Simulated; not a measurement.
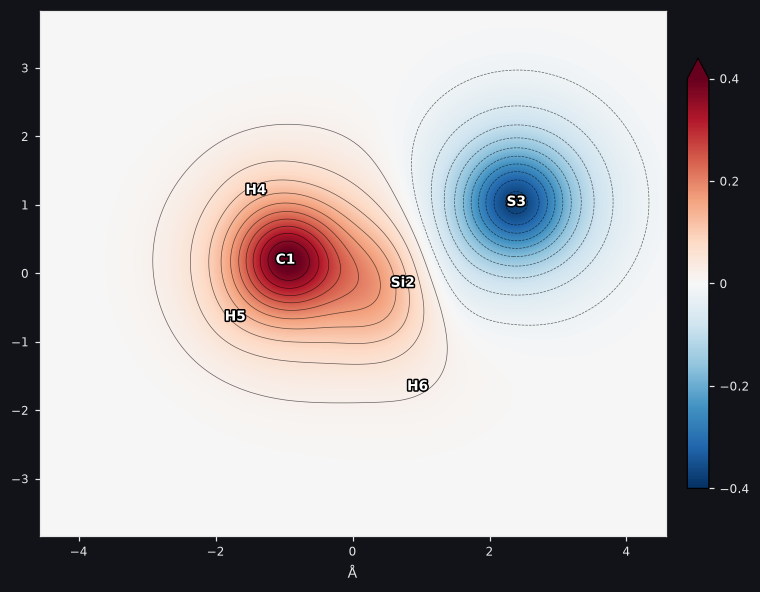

CH$_{3}$SSi (SMILES [CH2-][SiH]=S) (charge −1). The HOMO on a plane 0.8 Å above the molecular plane (values in Å⁻³ᐟ²; the overall sign is arbitrary).

The highest occupied orbital lies above zero, a sign that basis and functional describe the outermost electron poorly.

These are results of an electronic-structure code, RKS PBE-D4/def2-SVP, not measurements.

Input

```
crystal:
  periodic: [false, false, false]
  atoms:
    - { symbol: C, position_ang: [-0.62057, -0.00734, -0.80565] }
    - { symbol: Si, position_ang: [0.43405, 0.03344, 0.60343] }
    - { symbol: S, position_ang: [0.43803, 1.1563, 2.2964] }
    - { symbol: H, position_ang: [-1.47565, 0.64649, -0.90752] }
    - { symbol: H, position_ang: [-0.47139, -0.6877, -1.63026] }
    - { symbol: H, position_ang: [1.54157, -0.94574, 0.55317] }
total_charge: -1
basis:
  gaussian: { orbitals: def2-SVP }
hamiltonian:
  xc: pbe
  dispersion: d4
relax:
  f_tol: 0.015
  max_steps: 40
output:
  orbitals: {}
```

Run with:

```sh
dft run input.yaml --threads 1 --pin off --max-ram 2048MiB --backend cpu --events-out ev --progress --plain --runs-dir out
```

The fields are those of the relaxed geometry.

Question: Where does this orbital lie, and at what energy?

Answer: It lies mainly on C1 (about 40 %), S3 (about 35 %) and Si2 (about 15 %); it changes sign across the molecular plane (π type); π-bonding across C1–Si2; π-antibonding (a node) across Si2–S3. Its energy is 0.76 eV.

Cost: the PBE-D4/def2-SVP relaxation behind this (6 atoms in its input) took 43 s of wall time on one thread of Intel Xeon at 2.5 GHz (Skylake/Cascade Lake), with a peak memory of 0.14 GiB. The host was shared with other jobs. The program was a development build.
